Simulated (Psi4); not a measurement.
# doublet [C4H8]+: levels of theory compared

We compute a comparison of 5 runs (UHF/STO-3G, UB3LYP/6-31G*, UHSE06/def2-SVP, UCCSD/def2-SVP) of doublet [C4H8]+. 

The calculation is run with Psi4 1.11.

2 further runs of the same task are left out: 2 set aside as unsound or not needed.

## Step 1: Starting point

The species is [C4H8]+ (12 atoms), meant as a doublet with charge +1. SMILES of the parent species: `CC1CC1`. The coordinates come from a PBE0-D4/def2-TZVP relaxation. That shape belongs to the parent species and isn't relaxed for this state.

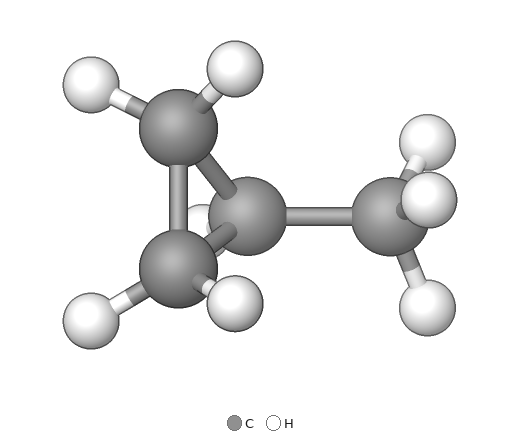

Viewed from a chosen angle; carbon grey, hydrogen white.

## Step 2: Energy and forces at UHF/STO-3G (run 1)

calc.inp

```
memory 1600 MB

molecule mol {
  1 2
  C     -1.75763427     1.95813421    -0.83223539
  C     -0.76137066    -0.25416816     0.63816051
  C      1.97608661    -0.36963043     1.34283938
  C      0.93635929    -2.13898100    -0.61434996
  H     -3.45706497     1.45433323    -1.89501736
  H     -2.23176655     3.53926806     0.41120440
  H     -0.34789858     2.62804212    -2.18679107
  H     -2.06376990    -1.02290875     2.02484154
  H      2.48952520    -1.14044972     3.16774790
  H      3.18059804     1.15821314     0.70222223
  H      1.44205001    -1.79996413    -2.57021650
  H      0.74058367    -4.11601247    -0.12415501
  units bohr
  symmetry c1
}

set basis STO-3G
set reference uhf
set puream true
set e_convergence 1e-09
set d_convergence 1e-08
set scf_type pk
set maxiter 200

e_tot, wfn = gradient("scf", return_wfn=True)
```

Launch:

```
$ psi4 calc.inp calc.out -n 1
```

calc.out:

```text
[...]
  Running in c1 symmetry.
[...]
  Nuclear repulsion =  124.789240615485838
[...]
  Multiplicity = 2
[...]
  Nalpha       = 16
  Nbeta        = 15
[...]
    Number of basis functions: 28
[...]
   @UHF iter   1:  -153.85491176949353   -2.99477e+00   1.12999e-02 ADIIS/DIIS
[...]
   @UHF iter  20:  -153.92585713180355    2.84217e-14   3.53778e-09 DIIS
[...]
   @S^2 Observed:                7.549614420E-01
[...]
  @UHF Final Energy:  -153.92585713180355
   => Energetics <=
    Nuclear Repulsion Energy =            124.7892406154858378
    One-Electron Energy =                -445.4714470429763651
    Two-Electron Energy =                 166.7563492956869879
    Total Energy =                       -153.9258571318035536
  UHF NO Occupations:
  HONO-2 :   14  A 1.9993903
  HONO-1 :   15  A 1.9992841
[...]
  -Total Gradient:
     Atom            X                  Y                   Z
    ------   -----------------  -----------------  -----------------
       1       -0.007295358995    -0.017023395006     0.019315702191
       2        0.167772028496    -0.073586060387    -0.022553748861
       3       -0.101897471076     0.065558366384     0.036117945770
       4       -0.122711753923     0.029895685053    -0.003098854769
       5        0.001928840726     0.004011880389    -0.005429703814
       6        0.002334654748     0.004650734694    -0.004722578818
       7        0.002835172008     0.002694499590    -0.003939681527
       8        0.007596400084     0.002439313482    -0.006245061024
       9        0.014290029454     0.000538443095    -0.013181567075
      10        0.008110640922    -0.013855692458     0.004139865372
      11        0.010175004883    -0.010342737493     0.007956590367
      12        0.016861812672     0.005018962657    -0.008358907812
[...]
```

Wall time 1.4 s (1 thread of Intel Xeon 6975P-C (Granite Rapids), shared host); peak memory 0.18 GiB.

## Step 3: Energy and forces at UB3LYP/6-31G(d) (spherical functions) (run 2)

job.in

```
memory 1.6 GB

molecule mol {
  1 2
  C
  C 1 R2
  C 2 R3 1 A3
  C 2 R4 3 A4 1 D4
  H 1 R5 2 A5 3 D5
  H 1 R6 5 A6 2 D6
  H 1 R7 6 A7 5 D7
  H 2 R8 3 A8 4 D8
  H 3 R9 2 A9 8 D9
  H 3 R10 9 A10 4 D10
  H 4 R11 2 A11 8 D11
  H 4 R12 11 A12 2 D12

  R2 = 1.501305
  R3 = 1.497074
  A3 = 120.04719
  R4 = 1.497075
  A4 = 60.15958
  D4 = 109.58168
  R5 = 1.093668
  A5 = 111.41888
  D5 = 155.10302
  R6 = 1.093609
  A6 = 107.89378
  D6 = -122.61779
  R7 = 1.093613
  A7 = 107.62944
  D7 = 115.88482
  R8 = 1.085792
  A8 = 115.50332
  D8 = 106.03592
  R9 = 1.08295
  A9 = 118.70209
  D9 = -1.73886
  R10 = 1.083915
  A10 = 114.34992
  D10 = -145.26908
  R11 = 1.083983
  A11 = 117.42634
  D11 = 146.19415
  R12 = 1.082846
  A12 = 114.3461
  D12 = 145.95944
  symmetry c1
  no_reorient
  no_com
}

set globals {
  basis 6-31G*
  reference uks
  puream true
  e_convergence 1e-09
  d_convergence 1e-08
  scf_type pk
  dft_radial_points 99
  dft_spherical_points 590
  maxiter 200
}

energy_value, wavefunction = gradient('b3lyp', return_wfn=True)
oeprop(wavefunction, 'WIBERG_LOWDIN_INDICES', 'DIPOLE', 'QUADRUPOLE')
```

Launch:

```
$ psi4 -n 1 job.in job.out
```

job.out:

```text
[...]
  Running in c1 symmetry.
[...]
  Nuclear repulsion =  124.789242487152393
[...]
  Multiplicity = 2
[...]
  Nalpha       = 16
  Nbeta        = 15
[...]
    Number of basis functions: 72
[...]
   @UKS iter   1:  -156.66631877476169    1.19251e-01   7.93689e-03 ADIIS/DIIS
[...]
   @UKS iter  15:  -156.84301443528057   -1.59162e-12   8.22262e-09 DIIS
[...]
   @S^2 Observed:                7.519212138E-01
[...]
  @UKS Final Energy:  -156.84301443528057
   => Energetics <=
    Nuclear Repulsion Energy =            124.7892424871523929
    One-Electron Energy =                -448.5418029582111785
    Two-Electron Energy =                 186.6680518428117921
    DFT Exchange-Correlation Energy =     -19.7585058070335293
    Empirical Dispersion Energy =           0.0000000000000000
    VV10 Nonlocal Energy =                  0.0000000000000000
    Total Energy =                       -156.8430144352805655
[...]
 Multipole Moments:
 ------------------------------------------------------------------------------------
     Multipole            Electronic (a.u.)      Nuclear  (a.u.)        Total (a.u.)
 ------------------------------------------------------------------------------------
 L = 1.  Multiply by 2.5417464519 to convert [e a0] to [Debye]
 Dipole X            :          0.0567236           -0.0018475            0.0548761
 Dipole Y            :          0.0796160           -0.0021762            0.0774398
 Dipole Z            :          1.3292595           -1.2581381            0.0711214
 Magnitude           :                                                    0.1186025
 L = 2.  Multiply by 1.3450342976 to convert [e a0^2] to [Debye ang]
 Quadrupole XX       :        -67.2103729           52.5350704          -14.6753025
 Quadrupole XY       :         -0.3286995            0.2966699           -0.0320296
[...]
```

It took 34 s on 1 thread of Intel Xeon 6975P-C (Granite Rapids), shared host; peak memory 0.94 GiB.

Runs 3 to 4 aren't shown in full; the table further down has their settings and results.

## Step 4: The energy at UCCSD/def2-SVP (run 5)

c4h8.xyz

```xyz
12
C4H8
C     -0.930100     1.036200    -0.440400
C     -0.402900    -0.134500     0.337700
C      1.045700    -0.195600     0.710600
C      0.495500    -1.131900    -0.325100
H     -1.829400     0.769600    -1.002800
H     -1.181000     1.872900     0.217600
H     -0.184100     1.390700    -1.157200
H     -1.092100    -0.541300     1.071500
H      1.317400    -0.603500     1.676300
H      1.683100     0.612900     0.371600
H      0.763100    -0.952500    -1.360100
H      0.391900    -2.178100    -0.065700
```

run_ase.py

```python
import numpy as np
from ase.calculators.psi4 import Psi4
from ase.io import read

mol = read('c4h8.xyz')
calc = Psi4(atoms=mol, method='ccsd', basis='def2-SVP', memory='1600MB', num_threads=1, charge=1, multiplicity=2, label='c4h8', reference='uhf')
calc.psi4.set_options({'puream': True, 'e_convergence': 1e-09, 'd_convergence': 1e-08, 'scf_type': 'pk', 'num_frozen_docc': 4, 'maxiter': 200})
mol.calc = calc

print(f'energy: {mol.get_potential_energy():.6f} eV')
```

Launch:

```
$ python run_ase.py
```

c4h8.dat:

```text
[...]
  Running in c1 symmetry.
[...]
  Nuclear repulsion =  124.789240527164395
[...]
  Multiplicity = 2
[...]
  Nalpha       = 16
  Nbeta        = 15
[...]
    Number of basis functions: 96
[...]
   @UHF iter   1:  -155.54635448726606    1.60858e-01   3.20369e-03 DIIS/ADIIS
[...]
   @UHF iter  20:  -155.63916453330819    9.66338e-11   4.83720e-09 DIIS
[...]
   @S^2 Observed:                7.581124914E-01
[...]
  @UHF Final Energy:  -155.63916453330819
   => Energetics <=
    Nuclear Repulsion Energy =            124.7892405271643952
    One-Electron Energy =                -447.6521516924472053
    Two-Electron Energy =                 167.2237466319746204
    Total Energy =                       -155.6391645333081897
  UHF NO Occupations:
  HONO-2 :   14  A 1.9989757
  HONO-1 :   15  A 1.9984834
[...]
 Multipole Moments:
 ------------------------------------------------------------------------------------
     Multipole            Electronic (a.u.)      Nuclear  (a.u.)        Total (a.u.)
 ------------------------------------------------------------------------------------
 L = 1.  Multiply by 2.5417464519 to convert [e a0] to [Debye]
 Dipole X            :          0.5522464           -0.4394498            0.1127966
 Dipole Y            :         -1.2443626            0.9810767           -0.2632860
 Dipole Z            :          0.8318605           -0.6536765            0.1781839
 Magnitude           :                                                    0.3373308
[...]
      * MP2 total energy                      = -156.174358040974028
[...]
      * CCSD total energy                     = -156.228342798071481
```

On the terminal:

```text
energy: -4251.189744 eV
```

It took 86 s on 1 thread of Intel Xeon 6975P-C (Granite Rapids), shared host; peak memory 0.85 GiB.

## Step 5: All runs side by side

```
run                                level         integration grid      task  energy (Eh)  HOMO energy (eV)  LUMO energy (eV)   ⟨S²⟩  wall time
  1                           UHF/STO-3G                        –  gradient  -153.925857            -17.87             -7.58  0.755      1.4 s
  2  UB3LYP/6-31G* (spherical functions)  99 radial × 590 angular  gradient  -156.843014            -14.59            -12.49  0.752       34 s
  3  UB3LYP/6-31G* (Cartesian functions)  99 radial × 590 angular    energy  -156.845778            -14.59            -12.49  0.752       31 s
  4                      UHSE06/def2-SVP  99 radial × 590 angular  gradient  -156.545111            -14.58            -12.78  0.752       75 s
  5                       UCCSD/def2-SVP                        –    energy  -156.228343            -18.03             -7.96  0.758       86 s
```

## Step 6: Summary of results

```
                                                         quantity          value
                                              run 5: total energy  -156.22834 Eh
run 5: HOMO energy (Hartree–Fock orbitals) (highest over α and β)      -18.03 eV
 run 5: LUMO energy (Hartree–Fock orbitals) (lowest over α and β)       -7.96 eV
               run 5: correlation energy (4 core orbitals frozen)     -589.2 mEh
                         run 5: ⟨S²⟩ of the reference determinant          0.758
                                             run 5: T1 diagnostic          0.023
```

Totals of different functionals can't be ranked against each other. In run 1 the basis is minimal, so the values are rough. All runs together took 3.8 min, the longest 86 s.
